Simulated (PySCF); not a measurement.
**C₅H₈O₄: a tour of settings**

Aim: see how C₅H₈O₄ (`COC(=O)COC(C)=O`) answers to the choice of functional, basis, grid and SCF options, and what happens with inputs that are wrong on purpose.

Programs: PySCF 2.14.0, with density-fitted response routines of our own. Each step states its level of theory. These are calculated values for one molecule in the gas phase, unless marked as measured. Atoms are numbered from 0 throughout.

## (1) Starting geometry

17 atoms, charge 0, multiplicity 1; geometry from: GFN2-xTB.

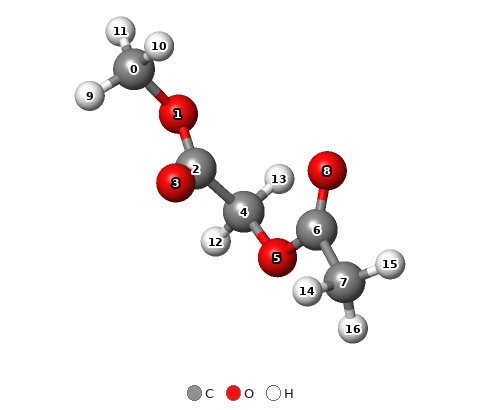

As it starts; carbon grey, oxygen red, hydrogen white, atoms numbered; sticks join atoms by distance.

## (2) Shielding tensors: PBE0/pcSseg-1

What the job is given:

```
{"job": {"kind": "nmr", "xc": "PBE0", "basis": "pcSseg-1"}, "charge": 0, "multiplicity": 1}
C      3.072523     0.879901    -0.095041
O      2.206265    -0.216888     0.181636
C      0.962038    -0.108290    -0.276574
O      0.541324     0.812408    -0.917983
C      0.142538    -1.341079     0.103024
O     -1.238371    -1.068267    -0.019600
C     -1.706049    -0.103206     0.796649
C     -3.141727     0.207644     0.491205
O     -1.034495     0.414114     1.646960
H      3.073296     1.102413    -1.163667
H      2.738940     1.764613     0.449704
H      4.061212     0.576044     0.238238
H      0.358768    -2.156959    -0.589141
H      0.398130    -1.635049     1.126334
H     -3.162444     0.936867    -0.316875
H     -3.621029     0.636865     1.365715
H     -3.657917    -0.689099     0.162785
```

Method: GIAO PBE0/pcSseg-1 NMR shielding, non-relativistic, gas phase.

Run with:

```console
> OMP_NUM_THREADS=1 python probes_run.py task.json out
```

The driver reads the jobs from task.json and runs them one after another.

Log:

```text
coarse grid: 14736 points
cycle   1  E = -495.3079758363  dE =  1.611e+00  |g| = 1.199e+00  |ddm| = 3.621e+00
cycle   2  E = -494.6812225813  dE =  6.268e-01  |g| = 2.199e+00  |ddm| = 2.194e+00
cycle   3  E = -495.5528313775  dE = -8.716e-01  |g| = 3.243e-01  |ddm| = 1.629e+00
cycle   4  E = -495.5706728356  dE = -1.784e-02  |g| = 1.126e-01  |ddm| = 2.575e-01
cycle   5  E = -495.5726884722  dE = -2.016e-03  |g| = 2.331e-02  |ddm| = 6.439e-02
cycle   6  E = -495.5728057050  dE = -1.172e-04  |g| = 6.017e-03  |ddm| = 1.859e-02
cycle   7  E = -495.5728119144  dE = -6.209e-06  |g| = 2.693e-03  |ddm| = 4.943e-03
final grid: 143848 points
cycle   8  E = -495.6684069237  dE = -1.542e-05  |g| = 1.765e-02  |ddm| = 2.503e-02
cycle   9  E = -495.6683185618  dE =  8.836e-05  |g| = 2.848e-02  |ddm| = 2.561e-02
cycle  10  E = -495.6684597760  dE = -1.412e-04  |g| = 3.393e-03  |ddm| = 1.684e-02
cycle  11  E = -495.6684618339  dE = -2.058e-06  |g| = 4.648e-04  |ddm| = 2.106e-03
cycle  12  E = -495.6684618700  dE = -3.603e-08  |g| = 1.413e-04  |ddm| = 3.438e-04
cycle  13  E = -495.6684618738  dE = -3.881e-09  |g| = 4.590e-05  |ddm| = 1.143e-04
cycle  14  E = -495.6684618742  dE = -3.250e-10  |g| = 1.863e-05  |ddm| = 3.758e-05
converged SCF energy = -495.6684618742

GIAO shielding tensors (ppm)
atom      isotropic    diamagn.    paramagn.     s11        s22        s33       span
  0 C      132.676     243.771    -111.095    101.940    117.185    178.903     76.963
  1 O      153.495     401.404    -247.909    -33.848    243.701    250.634    284.482
  2 C       10.778     257.177    -246.399    -88.603     52.088     68.850    157.453
  3 O      -94.942     407.217    -502.159   -381.531   -238.055    334.760    716.291
  4 C      121.009     249.328    -128.319     92.978    113.688    156.361     63.382
  5 O      131.048     402.256    -271.208    -46.821    213.064    226.900    273.721
  6 C        9.586     251.937    -242.351    -94.212     49.853     73.116    167.328
  7 C      164.053     248.969     -84.916    143.876    154.623    193.660     49.785
  8 O     -115.708     406.434    -522.142   -401.662   -242.109    296.647    698.310
  9 H       27.545      28.650      -1.105     23.866     25.522     33.249      9.383
 10 H       27.819      29.550      -1.731     23.733     26.023     33.700      9.967
 11 H       27.927      27.357       0.569     24.108     26.288     33.383      9.275
 12 H       27.416      29.896      -2.480     23.370     27.572     31.306      7.936
 13 H       26.927      31.740      -4.813     22.946     26.942     30.891      7.945
 14 H       29.186      29.222      -0.036     25.843     27.806     33.909      8.066
 15 H       29.788      26.938       2.850     25.748     28.103     35.513      9.766
 16 H       29.536      27.945       1.591     25.333     29.052     34.223      8.890
```

It took 20 s on 1 thread of AMD EPYC 9R14, shared host; peak memory 0.84 GiB.

The references, computed at this level on geometries of the same kind, shield at (ppm): 1H TMS 31.72, 13C TMS 186.9, 17O H2O 336.1. Their shielding less the atom's gives the shift. The references are single molecules in the gas phase, so shifts against H2O, NH3, PH3, H3PO4 or CFCl3 are not on the usual liquid scales and can be off by tens of ppm. Atoms listed in one row are averaged.

```csv
atoms,environment,σ (ppm),δ (ppm),δ scaled to CDCl3
C6,ester carbonyl carbon,9.6,177.3,171.2
C2,ester carbonyl carbon,10.8,176.1,170.0
C4,"sp3 CH2 bonded to O, α to a carbonyl",121.0,65.9,62.4
C0,methyl carbon bonded to O,132.7,54.2,51.0
C7,methyl carbon α to a carbonyl,164.1,22.9,20.4
"H12, H13","hydrogen on an sp3 CH2 bonded to O, α to a carbonyl",27.17,4.55,4.39
"H9, H10, H11",hydrogen on a methyl carbon bonded to O,27.76,3.95,3.83
"H14, H15, H16",hydrogen on a methyl carbon α to a carbonyl,29.50,2.21,2.19
O8,ester carbonyl oxygen,-115.7,451.8,–
O3,ester carbonyl oxygen,-94.9,431.0,–
O5,ester alkoxy oxygen,131.0,205.0,–
O1,ester alkoxy oxygen,153.5,182.6,–
```

The scaled column applies a straight-line fit of computed shieldings to shifts measured in CDCl3 (root-mean-square error 0.16 ppm for H, 1.9 ppm for C).

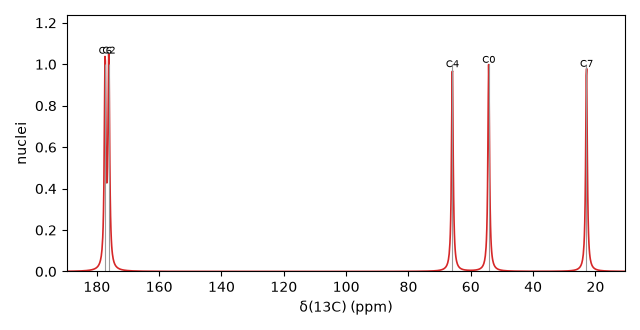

13C lines at the computed shifts, without couplings. Lines are broadened to a width of 0.62 ppm (Lorentzian).

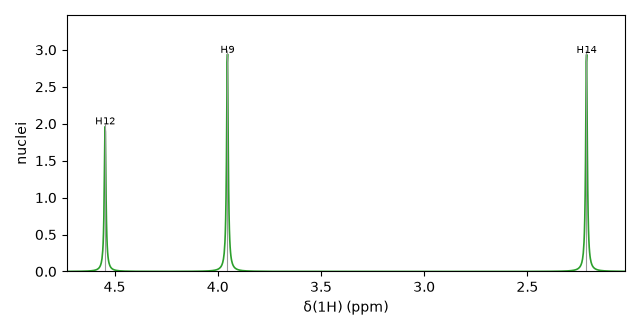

1H lines at the computed shifts, without couplings. Lines are broadened to a width of 0.01 ppm (Lorentzian).

Charges from the same density, by scheme (e):

| atoms | Mulliken | IAO | Hirshfeld | ESP fit |
| --- | --- | --- | --- | --- |
| C0 | -0.04 | -0.22 | -0.03 | -0.13 |
| O1 | -0.46 | -0.34 | -0.10 | -0.42 |
| C2 | 0.41 | 0.52 | 0.20 | 0.85 |
| O3 | -0.40 | -0.46 | -0.26 | -0.54 |
| C4 | 0.10 | -0.11 | 0.00 | -0.30 |
| O5 | -0.46 | -0.34 | -0.10 | -0.34 |
| C6 | 0.38 | 0.54 | 0.22 | 0.84 |
| C7 | -0.24 | -0.48 | -0.12 | -0.69 |
| O8 | -0.41 | -0.46 | -0.26 | -0.54 |

Hirshfeld charges:

C0 -0.03; O1 -0.10; C2 0.20; O3 -0.26; C4 0.00; O5 -0.10; C6 0.22; C7 -0.12; O8 -0.26; H9 0.05; H10 0.05; H11 0.06; H12 0.07; H13 0.05; H14 0.07; H15 0.06; H16 0.05

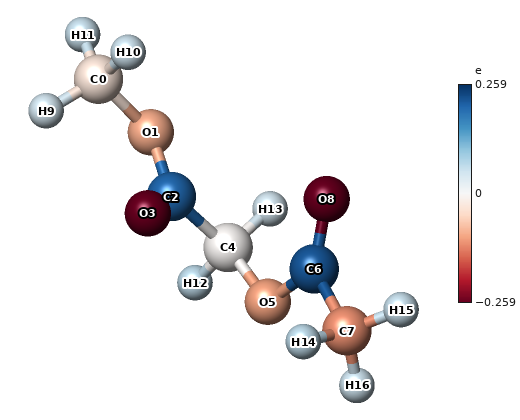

Hirshfeld charges, as colours on the atoms.

Mayer bond orders: C0–O1 0.86, O1–C2 1.11, C2–O3 1.95, C2–C4 0.95, C4–O5 0.88, O5–C6 1.06, C6–C7 1.00, C6–O8 1.96.

## (3) Excited states and response: PBE0/def2-SVPD

Settings changed since step 2:

```diff
@@ -1,2 +1,2 @@
-{"job": {"kind": "nmr", "xc": "PBE0", "basis": "pcSseg-1"}, "charge": 0, "multiplicity": 1}
+{"job": {"kind": "uv", "xc": "PBE0", "basis": "def2-SVPD", "nstates": 6, "ntriplets": 2}, "charge": 0, "multiplicity": 1}
 C      3.072523     0.879901    -0.095041
```

With the program's defaults for keys left out, this is: TDDFT PBE0/def2-SVPD, vertical, gas phase, core orbitals frozen in the response.

Log:

```text
coarse grid: 14736 points
cycle   1  E = -495.0336337371  dE =  1.535e+00  |g| = 1.148e+00  |ddm| = 5.997e+00
cycle   2  E = -494.3998382514  dE =  6.338e-01  |g| = 2.160e+00  |ddm| = 4.325e+00
cycle   3  E = -495.2706653970  dE = -8.708e-01  |g| = 3.079e-01  |ddm| = 3.218e+00
cycle   4  E = -495.2873814169  dE = -1.672e-02  |g| = 1.066e-01  |ddm| = 4.674e-01
cycle   5  E = -495.2893250227  dE = -1.944e-03  |g| = 2.201e-02  |ddm| = 1.270e-01
cycle   6  E = -495.2894329755  dE = -1.080e-04  |g| = 5.541e-03  |ddm| = 3.880e-02
cycle   7  E = -495.2894383399  dE = -5.364e-06  |g| = 2.656e-03  |ddm| = 9.604e-03
final grid: 143848 points
cycle   8  E = -495.3828174561  dE = -2.098e-05  |g| = 1.630e-02  |ddm| = 1.280e-01
cycle   9  E = -495.3827344678  dE =  8.299e-05  |g| = 2.672e-02  |ddm| = 5.046e-02
cycle  10  E = -495.3828656489  dE = -1.312e-04  |g| = 3.203e-03  |ddm| = 3.107e-02
cycle  11  E = -495.3828675810  dE = -1.932e-06  |g| = 4.550e-04  |ddm| = 3.572e-03
cycle  12  E = -495.3828676189  dE = -3.789e-08  |g| = 1.277e-04  |ddm| = 6.456e-04
cycle  13  E = -495.3828676220  dE = -3.113e-09  |g| = 4.678e-05  |ddm| = 2.094e-04
cycle  14  E = -495.3828676224  dE = -3.646e-10  |g| = 1.878e-05  |ddm| = 6.574e-05
converged SCF energy = -495.3828676224

Static polarisability (au): isotropic 73.815, principal 63.160 68.380 89.906

Singlet excitations
state   eV       nm        f      main configurations
  1   5.9982    206.7   0.00072   H->L+1 0.46, H->L 0.34, H-1->L+1 0.17
  2   6.0480    205.0   0.00103   H-1->L 0.63, H->L+1 0.16, H->L 0.09
  3   7.0741    175.3   0.01422   H->L 0.54, H-1->L+1 0.18, H->L+1 0.15
  4   7.3329    169.1   0.02738   H-1->L+1 0.55, H-1->L 0.22, H->L+1 0.21
  5   7.7086    160.8   0.03135   H->L+2 0.84
  6   7.8071    158.8   0.01204   H-1->L+2 0.54, H-2->L 0.15, H-3->L 0.12

Triplet excitations (Tamm-Dancoff, eV): 5.4577 5.5006
```

It took 34 s on 1 thread of AMD EPYC 9R14, shared host; peak memory 1 GiB.

Frontier orbitals and where they lie:

```
orbital     eV                      atoms
 HOMO−3  -9.32  O5 36 %, O8 23 %, O3 13 %
 HOMO−2  -9.03   O1 38 %, O3 24 %, C0 9 %
 HOMO−1  -8.33   O3 46 %, O8 17 %, C4 8 %
   HOMO  -8.18   O8 53 %, O3 13 %, O5 9 %
   LUMO   0.01  C2 28 %, O3 22 %, O1 11 %
 LUMO+1   0.20  C6 28 %, O8 23 %, O5 11 %
 LUMO+2   0.58  C0 13 %, C4 10 %, C2 10 %
```

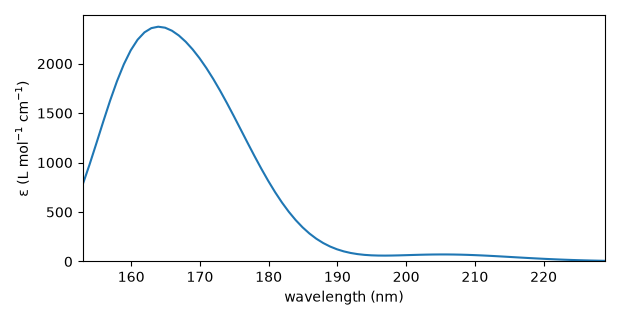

Absorption spectrum: each of the 6 states is a Gaussian band of 0.4 eV half-width at 1/e. Beyond the last state computed it falls off for lack of states.

Ground-state properties from the same run:

```
           property  computed
  dipole moment (D)      1.75
polarisability (Å³)     10.94
 HOMO–LUMO gap (eV)      8.19
      −ε(HOMO) (eV)      8.18
```

(Part 1 of 2 ends here.)
